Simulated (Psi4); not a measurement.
# C3H3N (E-propargylimine) at TPSS/aug-cc-pVDZ (density fitting with cc-pvtz-jkfit, sweep point 4)

Aim: the vertical ionisation energy of C3H3N (E-propargylimine) at TPSS/aug-cc-pVDZ (density fitting with cc-pvtz-jkfit, sweep point 4), from 2 runs. 

The calculation is run with Psi4 1.11.

3 further runs of the same task are left out: 3 that didn't finish.

### 1 The molecule

C3H3N has 7 atoms, charge 0, and is taken as a singlet. SMILES: `[H]/N=C/C#C`. Geometry: relaxed at PBE0-D4/def2-TZVP.

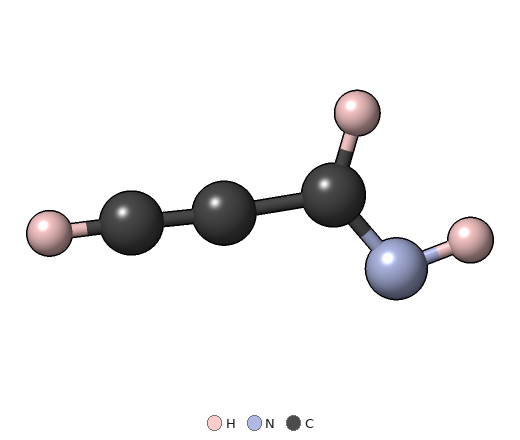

The structure, seen from a chosen angle (hydrogen pink, nitrogen light blue, carbon dark grey).

### 2 A single-point energy at TPSS/aug-cc-pVDZ (density fitting with cc-pvtz-jkfit, sweep point 4)

c3h3n.inp reads:

```
memory 1.6 GB

molecule {
  0 1
  H      1.59060138    -3.80776035     2.27403973
  N      0.19445282    -2.89029831     1.31490923
  C      0.93845689    -0.70112619     0.68088722
  C     -0.64946107     0.99785098    -0.69031695
  C     -1.88275304     2.51745535    -1.84095229
  H      2.81803519     0.04856596     1.12342328
  H     -3.00935106     3.83535035    -2.86200911
  units bohr
  symmetry c1
}

set reference rks
set puream true
set scf_type df
set dft_radial_points 99
set dft_spherical_points 590
set df_basis_scf cc-pvtz-jkfit

energy_value, wavefunction = energy('tpss/aug-cc-pVDZ', return_wfn=True)
```

Command:

```console
psi4 -n 1 c3h3n.inp c3h3n.out
```

c3h3n.out:

```text
[...]
  Running in c1 symmetry.
[...]
  Nuclear repulsion =   90.453680149205283
[...]
  Multiplicity = 1
[...]
  Nalpha       = 14
  Nbeta        = 14
[...]
    Number of basis functions: 119
[...]
   @DF-RKS iter   1:  -170.42989250706580   -3.33274e-01   6.96691e-03 ADIIS/DIIS
[...]
   @DF-RKS iter  10:  -170.82656448975419   -6.24625e-08   1.95123e-07 DIIS
[...]
    Orbital Energies [Eh]
    ---------------------
    Doubly Occupied:
       1A    -14.123730     2A    -10.073384     3A    -10.019467
       4A    -10.016061     5A     -0.866080     6A     -0.722302
       7A     -0.618885     8A     -0.499890     9A     -0.481517
      10A     -0.425339    11A     -0.342909    12A     -0.268475
      13A     -0.258175    14A     -0.246831
[...]
  @DF-RKS Final Energy:  -170.82656448975419
   => Energetics <=
    Nuclear Repulsion Energy =             90.4536801492052831
    One-Electron Energy =                -407.9907748164100667
    Two-Electron Energy =                 170.9588432253388817
    DFT Exchange-Correlation Energy =     -24.2483130478883027
    Empirical Dispersion Energy =           0.0000000000000000
    VV10 Nonlocal Energy =                  0.0000000000000000
    Total Energy =                       -170.8265644897541904
[...]
 Multipole Moments:
 ------------------------------------------------------------------------------------
     Multipole            Electronic (a.u.)      Nuclear  (a.u.)        Total (a.u.)
 ------------------------------------------------------------------------------------
 L = 1.  Multiply by 2.5417464519 to convert [e a0] to [Debye]
 Dipole X            :         -0.5603025            1.1142031            0.5539006
 Dipole Y            :          0.2743577            0.2280022            0.5023599
 Dipole Z            :         -0.3447507            0.3547933            0.0100426
 Magnitude           :                                                    0.7478451
[...]
```

Wall time 60 s (1 thread of Intel Xeon at 2.70GHz, shared host); peak memory 1.3 GiB.

### 3 The doublet cation at the same level

job.inp reads:

```
memory 1.6 GB

molecule {
  1 2
  H      1.59060138    -3.80776035     2.27403973
  N      0.19445282    -2.89029831     1.31490923
  C      0.93845689    -0.70112619     0.68088722
  C     -0.64946107     0.99785098    -0.69031695
  C     -1.88275304     2.51745535    -1.84095229
  H      2.81803519     0.04856596     1.12342328
  H     -3.00935106     3.83535035    -2.86200911
  units au
  symmetry c1
}

set globals {
  basis aug-cc-pVDZ
  reference uks
  puream true
  scf_type df
  dft_radial_points 99
  dft_spherical_points 590
  df_basis_scf cc-pvtz-jkfit
  maxiter 100
}

e_tot, wfn = energy('tpss', return_wfn=True)
print_variables()
```

Command:

```console
psi4 -n 1 job.inp job.out
```

job.out:

```text
[...]
  Running in c1 symmetry.
[...]
  Nuclear repulsion =   90.453680149205283
[...]
  Multiplicity = 2
[...]
  Nalpha       = 14
  Nbeta        = 13
[...]
    Number of basis functions: 119
[...]
   @DF-UKS iter   1:  -170.20372003300363   -1.07101e-01   5.27299e-03 DIIS/ADIIS
[...]
   @DF-UKS iter  15:  -170.45575314101663   -8.89500e-09   5.51222e-07 DIIS
[...]
   @S^2 Observed:                7.556193004E-01
[...]
    Orbital Energies [Eh]
    ---------------------
    Alpha Occupied:
       1A    -14.433648     2A    -10.346701     3A    -10.284123
       4A    -10.275922     5A     -1.150558     6A     -0.984069
       7A     -0.883383     8A     -0.759227     9A     -0.737240
      10A     -0.694146    11A     -0.603742    12A     -0.561947
      13A     -0.525203    14A     -0.510889
    Alpha Virtual:
      15A     -0.342405    16A     -0.251636    17A     -0.176766
      18A     -0.174204    19A     -0.145114    20A     -0.131116
      21A     -0.118814    22A     -0.104046    23A     -0.083619
      24A     -0.073903    25A     -0.063834    26A     -0.059835
[...]
  @DF-UKS Final Energy:  -170.45575314101663
   => Energetics <=
    Nuclear Repulsion Energy =             90.4536801492052831
    One-Electron Energy =                -400.5764999103945456
    Two-Electron Energy =                 163.5874997079896787
    DFT Exchange-Correlation Energy =     -23.9204330878170630
    Empirical Dispersion Energy =           0.0000000000000000
    VV10 Nonlocal Energy =                  0.0000000000000000
    Total Energy =                       -170.4557531410166291
[...]
 Multipole Moments:
 ------------------------------------------------------------------------------------
     Multipole            Electronic (a.u.)      Nuclear  (a.u.)        Total (a.u.)
 ------------------------------------------------------------------------------------
 L = 1.  Multiply by 2.5417464519 to convert [e a0] to [Debye]
 Dipole X            :         -0.5246386            1.1142031            0.5895645
 Dipole Y            :          0.0206476            0.2280022            0.2486498
 Dipole Z            :         -0.2218157            0.3547933            0.1329776
 Magnitude           :                                                    0.6535259
[...]
```

It took 2 min on 1 thread of Intel Xeon at 2.70GHz, shared host; peak memory 1.3 GiB.

### 4 Summary of results

At TPSS/aug-cc-pVDZ (density fitting with cc-pvtz-jkfit, sweep point 4):

```
                                          quantity          value
                       singlet C3H3N: total energy  -170.82656 Eh
                      singlet C3H3N: dipole moment         1.90 D
                        singlet C3H3N: HOMO energy       -6.72 eV
                        singlet C3H3N: LUMO energy       -2.37 eV
                      singlet C3H3N: HOMO–LUMO gap        4.34 eV
                      doublet cation: total energy  -170.45575 Eh
doublet cation: HOMO energy (highest over α and β)      -13.71 eV
 doublet cation: LUMO energy (lowest over α and β)      -13.38 eV
                              doublet cation: ⟨S²⟩          0.756
vertical ionisation energy (to the doublet cation)      10.090 eV
```

**Reading.** The vertical ionisation energy comes to 10.09 eV (233 kcal/mol). The negative HOMO energy of the first species, 6.72 eV, lies 3.37 eV below that difference.
